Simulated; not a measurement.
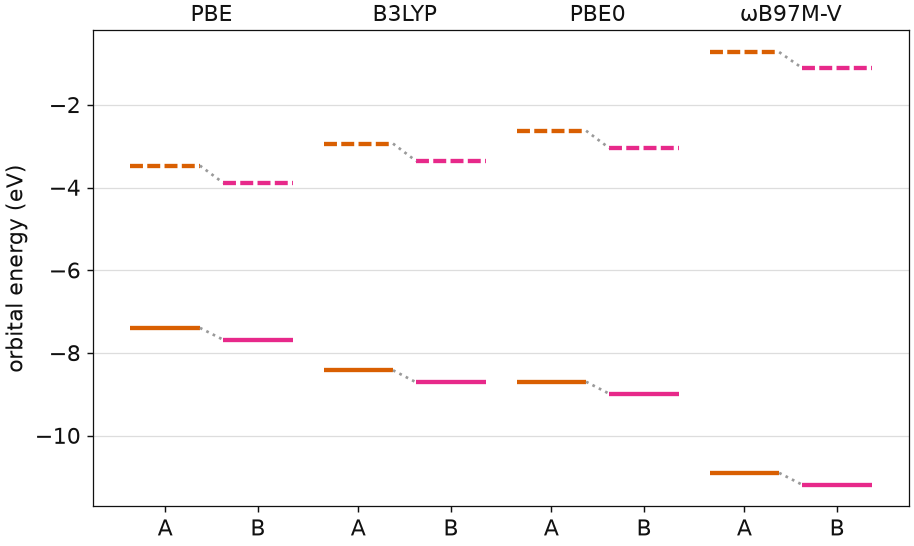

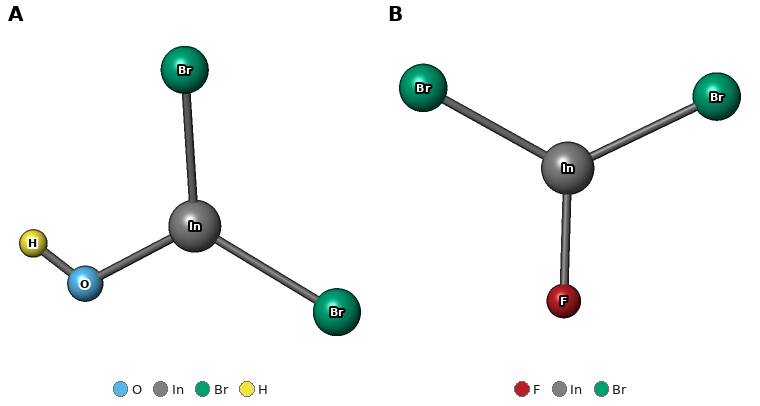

One change: A, InHOBr₂ (SMILES [OH][In]([Br])[Br]), becomes B, InBr₂F (SMILES [F][In]([Br])[Br]). OH on In is replaced by F. HOMO (solid) and LUMO (dashed) computed in def2-TZVPP at PBE0-D4/def2-TZVP geometries, both minima by their frequencies, gas phase.

Q: What does the change do to HOMO and LUMO?

A: PBE: the HOMO falls by 0.29 eV, the LUMO falls by 0.42 eV, and the separation goes from 3.92 to 3.79 eV. B3LYP: the HOMO falls by 0.29 eV, the LUMO falls by 0.42 eV, and the separation goes from 5.48 to 5.35 eV. PBE0: the HOMO falls by 0.29 eV, the LUMO falls by 0.42 eV, and the separation goes from 6.07 to 5.94 eV. ωB97M-V: the HOMO falls by 0.29 eV, the LUMO falls by 0.39 eV, and the separation goes from 10.18 to 10.08 eV.

Q: Do the functionals agree on the effect?

A: They agree on the direction for both levels; the HOMO shift lies between −0.29 and −0.29 eV and the LUMO shift between −0.42 and −0.39 eV, while the separations themselves differ by up to 6.3 eV between functionals.

Known limits of this run: core potentials past krypton; spin-orbit coupling is left out, and with In it can shift these values.
